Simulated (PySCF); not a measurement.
# C2H4O2 (methyl formate): levels of theory compared

Wanted: a comparison of 6 runs (HF/STO-3G, HF/3-21G, B3LYP/6-31G*, B2PLYP/6-311+G**, wB97M-V/6-311+G**, SCS-MP2/6-311+G**) of C2H4O2 (methyl formate). 

The results are computed with PySCF 2.14.0.

3 further runs of the same task are left out: 1 that didn't finish, 2 set aside as unsound or not needed. Runs told in other sessions of the task aren't counted.

### Step 1. The structure to begin with

C2H4O2 has 8 atoms, charge 0, and is taken as a singlet. SMILES: `COC=O`. Geometry: relaxed at PBE0-D4/def2-TZVP. This is one conformer, not always the lowest.

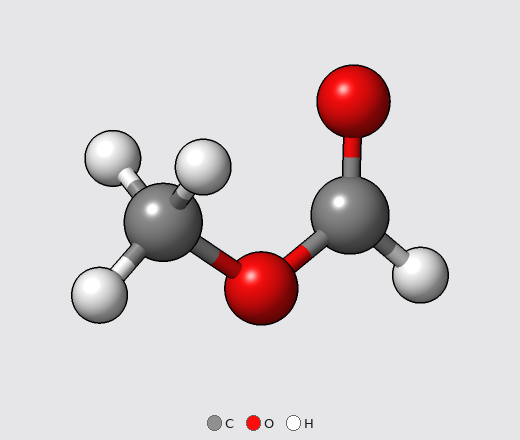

The structure, seen from a chosen angle (carbon grey, oxygen red, hydrogen white).

### Step 2. The energy at HF/STO-3G (run 1)

Input file job.py:

```python
from pyscf import gto, scf

mol = gto.M(
    atom='''
C        0.012500       1.014000      -0.113700
O        0.065700      -0.091700       0.787600
C        0.016500      -1.291800       0.216700
O       -0.066200      -1.504700      -0.957200
H       -0.916500       0.996100      -0.684900
H        0.062500       1.905400       0.506600
H        0.853900       0.981700      -0.806900
H        0.064000      -2.066100       0.996100
''',
    verbose=3,
    max_memory=1860,
    basis='sto-3g',
    spin=0,
    charge=0,
)

mf = scf.RHF(mol)
mf.conv_tol = 1e-10
mf.kernel()
if not mf.converged:
    mf = mf.newton().run(mf.mo_coeff, mf.mo_occ)

etot = mf.e_tot
print('E = %.10f Eh' % etot)
```

On the command line:

```bash
OMP_NUM_THREADS=1 python job.py
```

Standard output:

```text
converged SCF energy = -224.794652482627
E = -224.7946524826 Eh
```

It took 0.52 s on 1 thread of Arm Neoverse V2, shared host; peak memory 0.1 GiB.

### Step 3. The energy at HF/3-21G (run 2)

Input file job.py:

```python
from pyscf import gto

mol = gto.M(
    atom='''
C    0.012500   1.014000  -0.113700
O    0.065700  -0.091700   0.787600
C    0.016500  -1.291800   0.216700
O   -0.066200  -1.504700  -0.957200
H   -0.916500   0.996100  -0.684900
H    0.062500   1.905400   0.506600
H    0.853900   0.981700  -0.806900
H    0.064000  -2.066100   0.996100
''',
    verbose=4,
    max_memory=1860,
    charge=0,
    basis='3-21g',
    spin=0,
)

mf = mol.RHF()
mf.conv_tol = 1e-10
mf.kernel()
if not mf.converged:
    mf = mf.newton().run(mf.mo_coeff, mf.mo_occ)

etot = mf.e_tot
print('Final energy', etot)
```

On the command line:

```bash
OMP_NUM_THREADS=1 python job.py
```

Standard output:

```text
PySCF version 2.14.0

[INPUT] num. atoms = 8
[INPUT] num. electrons = 32
[INPUT] charge = 0
[INPUT] spin (= nelec alpha-beta = 2S) = 0
[INPUT] symmetry False subgroup None
[INPUT] Mole.unit = angstrom
[INPUT] Symbol           X                Y                Z      unit          X                Y                Z       unit  Magmom
[INPUT]  1 C      0.012500000000   1.014000000000  -0.113700000000 AA    0.023621576557   1.916182290309  -0.214861860363 Bohr   0.0
[INPUT]  2 O      0.065700000000  -0.091700000000   0.787600000000 AA    0.124155006384  -0.173287885623   1.488348295707 Bohr   0.0
[INPUT]  3 C      0.016500000000  -1.291800000000   0.216700000000 AA    0.031180481055  -2.441148207713   0.409503651193 Bohr   0.0
[INPUT]  4 O     -0.066200000000  -1.504700000000  -0.957200000000 AA   -0.125099869446  -2.843470899633  -1.808845846434 Bohr   0.0
[INPUT]  5 H     -0.916500000000   0.996100000000  -0.684900000000 AA   -1.731933993164   1.882356192679  -1.294273422715 Bohr   0.0
[INPUT]  6 H      0.062500000000   1.905400000000   0.506600000000 AA    0.118107882785   3.600684157746   0.957335254705 Bohr   0.0
[INPUT]  7 H      0.853900000000   0.981700000000  -0.806900000000 AA    1.613637137766   1.855144136486  -1.524820009912 Bohr   0.0
[INPUT]  8 H      0.064000000000  -2.066100000000   0.996100000000 AA    0.120942471972  -3.904363145964   1.882356192679 Bohr   0.0

nuclear repulsion = 122.958865160863
number of shells = 28
number of NR pGTOs = 72
number of NR cGTOs = 44
basis = 3-21g
ecp = {}

******** <class 'pyscf.scf.hf.RHF'> ********
method = RHF
initial guess = minao
damping factor = 0
level_shift factor = 0
DIIS = <class 'pyscf.scf.diis.CDIIS'>
diis_start_cycle = 1
diis_space = 8
diis_damp = 0
SCF conv_tol = 1e-10
SCF conv_tol_grad = None
SCF max_cycles = 50
direct_scf = True
direct_scf_tol = 1e-13
Set gradient conv threshold to 1e-05
Initial guess from minao.
init E= -227.13466141047
  HOMO = -0.374222557760312  LUMO = 0.0669962840776095  gap/eV = 12.00618
cycle= 1 E= -226.380215794074  delta_E= 0.754  |g|= 0.749  |ddm|= 2.62
  HOMO = -0.363313421737641  LUMO = 0.154694159820776  gap/eV = 14.09570
cycle= 2 E= -226.459640792533  delta_E= -0.0794  |g|= 0.545  |ddm|= 0.897
  HOMO = -0.452699154680985  LUMO = 0.172213807077326  gap/eV = 17.00475
cycle= 3 E= -226.510633706487  delta_E= -0.051  |g|= 0.0613  |ddm|= 0.398
  HOMO = -0.443354076261453  LUMO = 0.187310492567623  gap/eV = 17.16126
cycle= 4 E= -226.511832825348  delta_E= -0.0012  |g|= 0.0337  |ddm|= 0.0701
  HOMO = -0.448153062115054  LUMO = 0.188174578426014  gap/eV = 17.31536
cycle= 5 E= -226.512170914761  delta_E= -0.000338  |g|= 0.00968  |ddm|= 0.0399
  HOMO = -0.451323790995509  LUMO = 0.186791246124113  gap/eV = 17.36399
cycle= 6 E= -226.512243309874  delta_E= -7.24e-05  |g|= 0.00473  |ddm|= 0.0218
  HOMO = -0.452366937251746  LUMO = 0.187293122541334  gap/eV = 17.40604
cycle= 7 E= -226.512260824784  delta_E= -1.75e-05  |g|= 0.001  |ddm|= 0.0145
  HOMO = -0.452549666425715  LUMO = 0.187435019118293  gap/eV = 17.41487
cycle= 8 E= -226.512261420807  delta_E= -5.96e-07  |g|= 0.000248  |ddm|= 0.00235
  HOMO = -0.452610469696697  LUMO = 0.187380861114899  gap/eV = 17.41505
cycle= 9 E= -226.512261447974  delta_E= -2.72e-08  |g|= 6.2e-05  |ddm|= 0.000467
  HOMO = -0.45260326357101  LUMO = 0.187382355820831  gap/eV = 17.41490
cycle= 10 E= -226.512261449786  delta_E= -1.81e-09  |g|= 1.39e-05  |ddm|= 0.000124
  HOMO = -0.452602095629662  LUMO = 0.187381292871502  gap/eV = 17.41484
cycle= 11 E= -226.512261449885  delta_E= -9.9e-11  |g|= 3.19e-06  |ddm|= 3.33e-05
  HOMO = -0.452602820010004  LUMO = 0.187381384481261  gap/eV = 17.41486
Extra cycle  E= -226.512261449889  delta_E= -3.3e-12  |g|= 1.79e-06  |ddm|= 3.99e-06
converged SCF energy = -226.512261449889
Final energy -226.51226144988863
```

Run time: 0.64 s. Hardware: 1 thread of Arm Neoverse V2, shared host; peak memory 0.12 GiB.

### Step 4. The energy at B3LYP/6-31G(d) (spherical functions) (run 3)

Input file run.py:

```python
from pyscf import gto, dft

molecule = gto.M(
    atom='''
C        0.012500       1.014000      -0.113700
O        0.065700      -0.091700       0.787600
C        0.016500      -1.291800       0.216700
O       -0.066200      -1.504700      -0.957200
H       -0.916500       0.996100      -0.684900
H        0.062500       1.905400       0.506600
H        0.853900       0.981700      -0.806900
H        0.064000      -2.066100       0.996100
''',
    max_memory=1860,
    verbose=3,
    charge=0,
    basis='6-31g*',
)

mf = dft.RKS(molecule)
mf.xc = 'b3lyp'
mf.conv_tol = 1e-10
mf.grids.level = 5
mf.kernel()
if not mf.converged:
    mf = mf.newton().run(mf.mo_coeff, mf.mo_occ)

etot = mf.e_tot
print('E = %.10f Eh' % etot)
```

On the command line:

```bash
OMP_NUM_THREADS=1 python run.py
```

Standard output:

```text
converged SCF energy = -229.058441399258
E = -229.0584413993 Eh
```

It took 11 s on 1 thread of Arm Neoverse V2, shared host; peak memory 0.33 GiB.

Runs 4 to 5 aren't shown in full; the table further down has their settings and results.

### Step 5. The energy at SCS-MP2/6-311+G(d,p) (run 6)

Input file run.py:

```python
from pyscf import gto, scf, mp

molecule = gto.M(
    atom='''
C      0.012500     1.014000    -0.113700
O      0.065700    -0.091700     0.787600
C      0.016500    -1.291800     0.216700
O     -0.066200    -1.504700    -0.957200
H     -0.916500     0.996100    -0.684900
H      0.062500     1.905400     0.506600
H      0.853900     0.981700    -0.806900
H      0.064000    -2.066100     0.996100
''',
    charge=0,
    basis='6-311+g**',
    max_memory=1860,
    verbose=4,
)

mf = scf.RHF(molecule)
mf.conv_tol = 1e-10
mf.kernel()
if not mf.converged:
    mf = mf.newton().run(mf.mo_coeff, mf.mo_occ)

pt = mp.MP2(mf, frozen=4).run()
energy = mf.e_tot + 1.2 * pt.e_corr_os + pt.e_corr_ss / 3
print(f'total energy: {energy:.8f} hartree')
```

On the command line:

```bash
OMP_NUM_THREADS=1 python run.py
```

Standard output:

```text
PySCF version 2.14.0

[INPUT] num. atoms = 8
[INPUT] num. electrons = 32
[INPUT] charge = 0
[INPUT] spin (= nelec alpha-beta = 2S) = 0
[INPUT] symmetry False subgroup None
[INPUT] Mole.unit = angstrom
[INPUT] Symbol           X                Y                Z      unit          X                Y                Z       unit  Magmom
[INPUT]  1 C      0.012500000000   1.014000000000  -0.113700000000 AA    0.023621576557   1.916182290309  -0.214861860363 Bohr   0.0
[INPUT]  2 O      0.065700000000  -0.091700000000   0.787600000000 AA    0.124155006384  -0.173287885623   1.488348295707 Bohr   0.0
[INPUT]  3 C      0.016500000000  -1.291800000000   0.216700000000 AA    0.031180481055  -2.441148207713   0.409503651193 Bohr   0.0
[INPUT]  4 O     -0.066200000000  -1.504700000000  -0.957200000000 AA   -0.125099869446  -2.843470899633  -1.808845846434 Bohr   0.0
[INPUT]  5 H     -0.916500000000   0.996100000000  -0.684900000000 AA   -1.731933993164   1.882356192679  -1.294273422715 Bohr   0.0
[INPUT]  6 H      0.062500000000   1.905400000000   0.506600000000 AA    0.118107882785   3.600684157746   0.957335254705 Bohr   0.0
[INPUT]  7 H      0.853900000000   0.981700000000  -0.806900000000 AA    1.613637137766   1.855144136486  -1.524820009912 Bohr   0.0
[INPUT]  8 H      0.064000000000  -2.066100000000   0.996100000000 AA    0.120942471972  -3.904363145964   1.882356192679 Bohr   0.0

nuclear repulsion = 122.958865160863
number of shells = 56
number of NR pGTOs = 172
number of NR cGTOs = 112
basis = 6-311+g**
ecp = {}

******** <class 'pyscf.scf.hf.RHF'> ********
method = RHF
initial guess = minao
damping factor = 0
level_shift factor = 0
DIIS = <class 'pyscf.scf.diis.CDIIS'>
diis_start_cycle = 1
diis_space = 8
diis_damp = 0
SCF conv_tol = 1e-10
SCF conv_tol_grad = None
SCF max_cycles = 50
direct_scf = True
direct_scf_tol = 1e-13
Set gradient conv threshold to 1e-05
Initial guess from minao.
init E= -228.515524260715
  HOMO = -0.378051938237766  LUMO = 0.0407443349096168  gap/eV = 11.39603
cycle= 1 E= -227.72144917888  delta_E= 0.794  |g|= 0.783  |ddm|= 2.14
  HOMO = -0.389627195535102  LUMO = 0.0601011608380018  gap/eV = 12.23773
cycle= 2 E= -227.80036758841  delta_E= -0.0789  |g|= 0.561  |ddm|= 0.897
  HOMO = -0.47256600108882  LUMO = 0.0673740118981593  gap/eV = 14.69252
cycle= 3 E= -227.853383538005  delta_E= -0.053  |g|= 0.0708  |ddm|= 0.423
  HOMO = -0.459037828348004  LUMO = 0.0687757052910463  gap/eV = 14.36254
cycle= 4 E= -227.854763633691  delta_E= -0.00138  |g|= 0.0338  |ddm|= 0.0752
  HOMO = -0.464848048895435  LUMO = 0.0690913620472797  gap/eV = 14.52923
cycle= 5 E= -227.855065696526  delta_E= -0.000302  |g|= 0.00889  |ddm|= 0.0379
  HOMO = -0.466777875280212  LUMO = 0.0690529535542934  gap/eV = 14.58070
cycle= 6 E= -227.85511400714  delta_E= -4.83e-05  |g|= 0.00467  |ddm|= 0.0149
  HOMO = -0.467357614001775  LUMO = 0.0691270292353996  gap/eV = 14.59849
cycle= 7 E= -227.855130339359  delta_E= -1.63e-05  |g|= 0.00146  |ddm|= 0.0121
  HOMO = -0.467810043868111  LUMO = 0.0691459354341461  gap/eV = 14.61132
cycle= 8 E= -227.855131854982  delta_E= -1.52e-06  |g|= 0.000275  |ddm|= 0.00389
  HOMO = -0.46786475670727  LUMO = 0.0691519244145465  gap/eV = 14.61297
cycle= 9 E= -227.855131899838  delta_E= -4.49e-08  |g|= 6.91e-05  |ddm|= 0.000663
  HOMO = -0.467854977942148  LUMO = 0.0691518721211909  gap/eV = 14.61270
cycle= 10 E= -227.855131901878  delta_E= -2.04e-09  |g|= 2.08e-05  |ddm|= 0.000132
  HOMO = -0.467858230799652  LUMO = 0.0691522653861904  gap/eV = 14.61280
cycle= 11 E= -227.855131902098  delta_E= -2.2e-10  |g|= 4.22e-06  |ddm|= 4.75e-05
  HOMO = -0.46785807265291  LUMO = 0.0691522938316113  gap/eV = 14.61280
cycle= 12 E= -227.855131902109  delta_E= -1.07e-11  |g|= 9.26e-07  |ddm|= 9.25e-06
  HOMO = -0.467858145652956  LUMO = 0.0691523052182625  gap/eV = 14.61280
Extra cycle  E= -227.85513190211  delta_E= -9.09e-13  |g|= 3.89e-07  |ddm|= 1.15e-06
converged SCF energy = -227.85513190211

******** <class 'pyscf.mp.mp2.RMP2'> ********
nocc = 12, nmo = 108
frozen orbitals 4
E(RMP2) = -228.539079092416  E_corr = -0.683947190306406
E(SCS-RMP2) = -228.523871790252  E_corr = -0.668739888142411
E_corr(same-spin) = -0.175380854106088
E_corr(oppo-spin) = -0.508566336200318
total energy: -228.52387179 hartree
```

Run time: 3.3 s. Hardware: 1 thread of Arm Neoverse V2, shared host; peak memory 0.33 GiB.

### Step 6. The series

```
run                               level  integration grid  frozen core orbitals  energy (Eh)  dipole moment (D) of the reference  HOMO energy (eV)  LUMO energy (eV)  wall time
  1                           HF/STO-3G                 –                     –  -224.794652                                1.11             -9.42              8.57     0.52 s
  2                            HF/3-21G                 –                     –  -226.512261                                1.73            -12.32              5.10     0.64 s
  3  B3LYP/6-31G* (spherical functions)                 5                     –  -229.058441                                1.83             -7.70              0.28       11 s
  4                    B2PLYP/6-311+G**                 5                     4  -228.932100                                1.95            -10.06              0.91       23 s
  5                   wB97M-V/6-311+G**                 5                     –  -229.050960                                1.91            -10.90              1.08    1.8 min
  6                   SCS-MP2/6-311+G**                 –                     4  -228.523872                                2.02            -12.73              1.88      3.3 s
```

### Step 7. What came out

```
                                          quantity          value
                               run 6: total energy  -228.52387 Eh
       run 6: dipole moment (Hartree–Fock density)         2.02 D
        run 6: HOMO energy (Hartree–Fock orbitals)      -12.73 eV
        run 6: LUMO energy (Hartree–Fock orbitals)        1.88 eV
      run 6: HOMO–LUMO gap (Hartree–Fock orbitals)       14.61 eV
run 6: correlation energy (4 core orbitals frozen)     -668.7 mEh
```

**Reading.** Over runs 1, 2, 3, 4, 5 the dipole moment (its size) runs from 1.11 D (HF/STO-3G) to 1.95 D (B2PLYP/6-311+G**). The two ends differ in method and basis. A double hybrid's value is that of its SCF part. Over runs 1, 2, 3, 4, 5 the HOMO–LUMO gap runs from 7.98 eV (B3LYP/6-31G*) to 17.99 eV (HF/STO-3G). Totals of different functionals can't be ranked against each other. In run 1 the basis is minimal, so the values are rough. All runs together took 2.4 min, the longest 1.8 min.
